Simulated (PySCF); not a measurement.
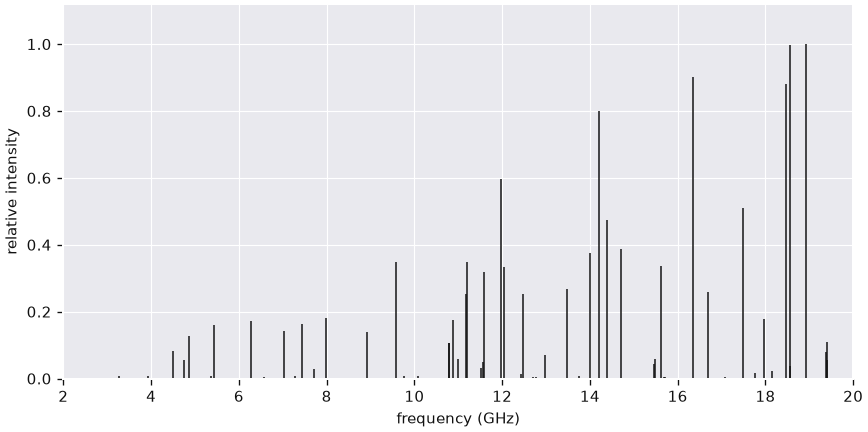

Simulated rotational absorption lines between 2 and 20 GHz at 1.5 K: rigid rotor with the equilibrium constants and dipole of one optimised conformer (PBE0-D3(BJ)/def2-SVP, PySCF 2.14.0), commonest isotopes; no centrifugal distortion, hyperfine structure, internal rotation or nuclear-spin weights; lines within 1 MHz of each other are summed.

> Which molecule gives this spectrum?
A. C₃H₁₂Si₃, SMILES [SiH3][SiH]([SiH3])C1CC1
B. C₆H₁₁NO, SMILES CC(=O)/C=C/N(C)C
C. C₅H₆OS, SMILES CSc1ccco1
D. C₃H₃F₃O (CF3C(O)CH3), SMILES CC(=O)C(F)(F)F

Option C. Rotational constants A, B, C = 5.765, 1.616, 1.273 GHz, |μa|, |μb|, |μc| = 0.00, 1.10, 0.01 D.

Known limits of this run: coarse grid, loose stop and no frequency check, small forces are noise and the end may be a saddle.

Time and hardware: 4 timed runs behind this (PBE0-D3(BJ)/def2-SVP geometry optimisation; inputs of 10 to 19 atoms) took 41 to 82 s of wall time each, on one thread (processor not recorded).
